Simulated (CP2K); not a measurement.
# AM1 run of AlGeH4F (SMILES [F][AlH][GeH3])

What is the vertical electron affinity of AlGeH4F at AM1? 

The results are computed with CP2K 2026.2.

3 further runs of the same task are left out: 3 set aside as unsound or not needed. Runs told in other sessions of the task aren't counted.

## 1. The system as given

The species is AlGeH4F (7 atoms), meant as a singlet with charge 0. As SMILES, `[F][AlH][GeH3]`. Geometry: relaxed at PBE0-D4/def2-TZVP.

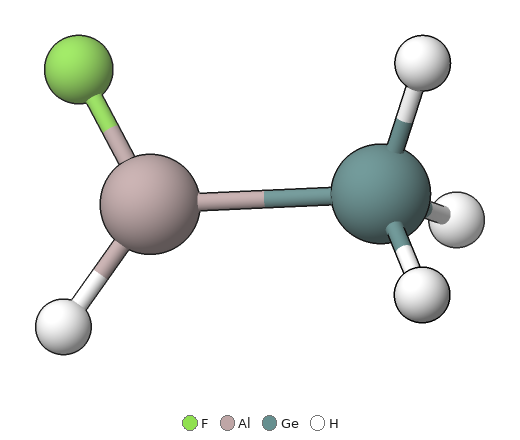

Viewed from a chosen angle; fluorine green, aluminium light grey, germanium teal, hydrogen white.

## 2. A single-point energy at AM1

File molecule.inp:

```
&GLOBAL
 PROJECT molecule
 RUN_TYPE ENERGY
 PRINT_LEVEL MEDIUM
&END GLOBAL

&FORCE_EVAL
 METHOD QS
 &DFT
  CHARGE 0
  MULTIPLICITY 1
  &QS
   METHOD AM1
   EPS_DEFAULT 1.0E-10
   &SE
    &COULOMB
     CUTOFF [angstrom] 50
     RC_RANGE [angstrom] 0
    &END COULOMB
    &EXCHANGE
     CUTOFF [angstrom] 50
     RC_RANGE [angstrom] 0
    &END EXCHANGE
   &END SE
  &END QS
  ! isolated system
  &POISSON
   PERIODIC NONE
   POISSON_SOLVER ANALYTIC
  &END POISSON
  &SCF
   SCF_GUESS ATOMIC
   EPS_SCF 1.0E-07
   MAX_SCF 150
   ADDED_MOS 4
   &DIAGONALIZATION
    ALGORITHM STANDARD
   &END DIAGONALIZATION
   &MIXING
    METHOD DIRECT_P_MIXING
    ALPHA 0.4
   &END MIXING
  &END SCF
  &PRINT
   &MOMENTS
    PERIODIC F
    REFERENCE COM
    MAX_MOMENT 1
   &END MOMENTS
   &MO ON
    ENERGIES T
    OCCUPATION_NUMBERS T
    NDIGITS 6
    &EACH
     QS_SCF 0
    &END EACH
    ADD_LAST NUMERIC
   &END MO
   &HIRSHFELD OFF
   &END HIRSHFELD
  &END PRINT
 &END DFT
 &SUBSYS
  ! vacuum box
  &CELL
   ABC [angstrom] 14 14.5 12.5
   PERIODIC NONE
  &END CELL
  &COORD
   F      5.017350     6.148650     7.168100
   Al     6.527850     6.309350     6.518200
   Ge     7.447550     8.596750     6.386500
   H      7.223350     4.976550     6.029000
   H      7.115050     9.235650     5.023600
   H      6.882950     9.523450     7.476400
   H      8.982650     8.596650     6.513900
  &END COORD
 &END SUBSYS
&END FORCE_EVAL
```

Launch:

```sh
$ OMP_NUM_THREADS=1 cp2k.psmp -i molecule.inp > molecule.out 2>&1
```

The log of the run:

```text
CP2K| version string:                                       CP2K version 2026.2
[...]
 GLOBAL| Method name                                                        CP2K
[...]
 GLOBAL| Run type                                                         ENERGY
[...]
                             - Atoms:                                          7
[...]
                             - Spherical basis functions:                     16
[...]
 Number of electrons:                                                         18
[...]
     1 P_Mix/Diag. 0.40E+00    0.0     0.85767484       -21.9188779334 -2.19E+01
[...]
    42 DIIS/Diag.  0.70E-07    0.0     0.00000010       -24.7310801956 -3.20E-14
  *** SCF run converged in    42 steps ***
  Core-core repulsion energy [eV]:                            609.39872828382022
  Core Hamiltonian energy [eV]:                             -1098.59070381899733
  Two-electron integral energy [eV]:                         -367.54988170747077
  Electronic energy [eV]:                                   -1282.36564467273274
  Total energy [eV]:                                         -672.96691638891252
  Atomic reference energy [eV]:                               670.19025977928254
  Heat of formation [kcal/mol]:                               -64.03122763231359
[...]
 SE_DIPOLE| Moment [Debye]         -0.57735444       0.64822546       0.35368811
 SE_DIPOLE| Derivative [a.u.]       0.00000000       0.00000000       0.00000000
 ENERGY| Total FORCE_EVAL ( QS ) energy [hartree]            -24.731080195569263
[...]
```

Run time: 0.3 s. Hardware: 1 thread of Arm Neoverse V1, shared host.

## 3. The doublet anion at the same level

File job.inp:

```
&GLOBAL
  PROJECT_NAME job
  RUN_TYPE ENERGY
  PRINT_LEVEL MEDIUM
&END GLOBAL
&FORCE_EVAL
  METHOD QS
  &DFT
    CHARGE -1
    MULTIPLICITY 2
    LSD T
    &QS
      METHOD AM1
      EPS_DEFAULT 1.0E-10
      &SE
        &COULOMB
          CUTOFF [angstrom] 50
          RC_RANGE [angstrom] 0
        &END COULOMB
        &EXCHANGE
          CUTOFF [angstrom] 50
          RC_RANGE [angstrom] 0
        &END EXCHANGE
      &END SE
    &END QS
    &POISSON
      PERIODIC NONE
      POISSON_SOLVER ANALYTIC
    &END POISSON
    &SCF
      SCF_GUESS ATOMIC
      EPS_SCF 1.0E-07
      MAX_SCF 150
      ADDED_MOS 4
      &DIAGONALIZATION
        ALGORITHM STANDARD
      &END DIAGONALIZATION
      &MIXING
        METHOD DIRECT_P_MIXING
        ALPHA 0.4
      &END MIXING
    &END SCF
    &PRINT
      &MOMENTS
        PERIODIC F
        REFERENCE COM
        MAX_MOMENT 1
      &END MOMENTS
      &MO ON
        ENERGIES T
        OCCUPATION_NUMBERS T
        NDIGITS 6
        &EACH
          QS_SCF 0
        &END EACH
        ADD_LAST NUMERIC
      &END MO
      &HIRSHFELD OFF
      &END HIRSHFELD
    &END PRINT
  &END DFT
  &SUBSYS
    &CELL
      ABC 14 14.5 12.5
      PERIODIC NONE
    &END CELL
    &COORD
      F      5.017350     6.148650     7.168100
      Al     6.527850     6.309350     6.518200
      Ge     7.447550     8.596750     6.386500
      H      7.223350     4.976550     6.029000
      H      7.115050     9.235650     5.023600
      H      6.882950     9.523450     7.476400
      H      8.982650     8.596650     6.513900
    &END COORD
  &END SUBSYS
&END FORCE_EVAL
```

Launch:

```sh
$ OMP_NUM_THREADS=1 cp2k.psmp job.inp > job.out
```

The log of the run:

```text
CP2K| version string:                                       CP2K version 2026.2
[...]
 GLOBAL| Method name                                                        CP2K
[...]
 GLOBAL| Run type                                                         ENERGY
[...]
                             - Atoms:                                          7
[...]
                             - Spherical basis functions:                     16
[...]
 Number of electrons:                                                         10
[...]
     1 P_Mix/Diag. 0.40E+00    0.0     0.43243828       -22.1657902561 -2.22E+01
[...]
    35 DIIS/Diag.  0.42E-07    0.0     0.00000003       -24.7722013772 -9.24E-14
  *** SCF run converged in    35 steps ***
  Core-core repulsion energy [eV]:                            609.39872828382022
  Core Hamiltonian energy [eV]:                             -1116.89161924026325
  Two-electron integral energy [eV]:                         -333.18597938206869
  Electronic energy [eV]:                                   -1283.48460893129777
  Total energy [eV]:                                         -674.08588064747744
  Atomic reference energy [eV]:                               670.19025977928254
  Heat of formation [kcal/mol]:                               -89.83515848357581
[...]
 SE_DIPOLE| Moment [Debye]          0.35756855      -1.09847716      -0.18707787
 SE_DIPOLE| Derivative [a.u.]       0.00000000       0.00000000       0.00000000
 ENERGY| Total FORCE_EVAL ( QS ) energy [hartree]            -24.772201377221158
[...]
```

Wall time 0.34 s (1 thread of Arm Neoverse V1, shared host).

## 4. Outcome

Level: AM1.

```
                                         quantity           value
                    singlet AlGeH4F: total energy    -24.73108 Eh
                   singlet AlGeH4F: dipole moment          0.94 D
                     singlet AlGeH4F: HOMO energy        -9.62 eV
                     singlet AlGeH4F: LUMO energy        -0.95 eV
                   singlet AlGeH4F: HOMO–LUMO gap         8.67 eV
               singlet AlGeH4F: heat of formation  -64.0 kcal/mol
                      doublet anion: total energy    -24.77220 Eh
doublet anion: HOMO energy (highest over α and β)        -1.29 eV
 doublet anion: LUMO energy (lowest over α and β)         4.62 eV
                 doublet anion: heat of formation  -89.8 kcal/mol
vertical electron affinity (to the doublet anion)        1.119 eV
```

**Reading.** At fixed nuclei the extra electron is bound by 1.12 eV (26 kcal/mol). A minimal valence basis can't be trusted even for the sign of an electron affinity.
